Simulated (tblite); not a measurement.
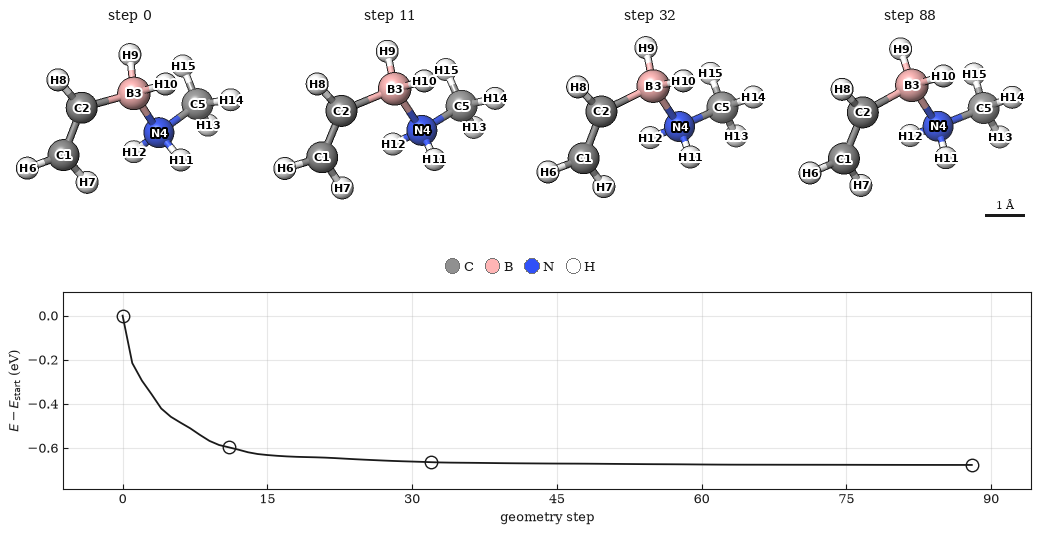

Frames of a relaxation of C3H10BN, marked on the history of the run. A ball-and-stick model, seen at a tilt.

All numbers below come from GFN2-xTB geometry optimisation, gas phase in tblite. 

Describe the path.

After 88 geometry steps the energy has fallen by 0.677 eV. The largest move after the best rigid fit is that of H15, 0.50 Å. By element the largest moves are H 0.50 Å, B 0.22 Å, N 0.19 Å, C 0.19 Å. Some distances before and after: B3–N4 1.517 → 1.638 Å, C2–B3 1.530 → 1.595 Å, N4–H11 1.063 → 1.016 Å, C5–H14 1.118 → 1.088 Å. Bond angles that change, for instance: B3–N4–C5 105.1° → 115.2°, C1–C2–B3 120.2° → 129.5°, B3–N4–H12 114.7° → 105.4°. Among other motions, groups turn about N4–C5 by about 25°, B3–N4 by about 20°. From step 0 to 11: H atoms move most (0.20 Å), energy −0.597 eV. From step 11 to 32: H13 moves most (0.27 Å), energy −0.067 eV. From step 32 to 88: H8 moves most (0.22 Å), energy −0.012 eV.

```
step  E − E(0), eV
   0        0.0000
   1       -0.2151
   2       -0.2947
   3       -0.3563
   4       -0.4210
   5       -0.4588
   6       -0.4853
   7       -0.5107
   8       -0.5405
   9       -0.5680
  10       -0.5867
  14       -0.6276
  18       -0.6402
  22       -0.6460
  26       -0.6551
  31       -0.6631
  35       -0.6670
  39       -0.6689
  43       -0.6703
  47       -0.6711
  51       -0.6724
  55       -0.6737
  59       -0.6747
  63       -0.6758
  67       -0.6760
  72       -0.6763
  76       -0.6765
  80       -0.6768
  84       -0.6770
  88       -0.6771
```

Time and hardware: the GFN2-xTB geometry optimisation behind this (15 atoms in its input) took 0.48 s of wall time on one thread of Intel Xeon at 2.7 GHz, with a peak memory of 0.18 GiB. The host was shared with other jobs.
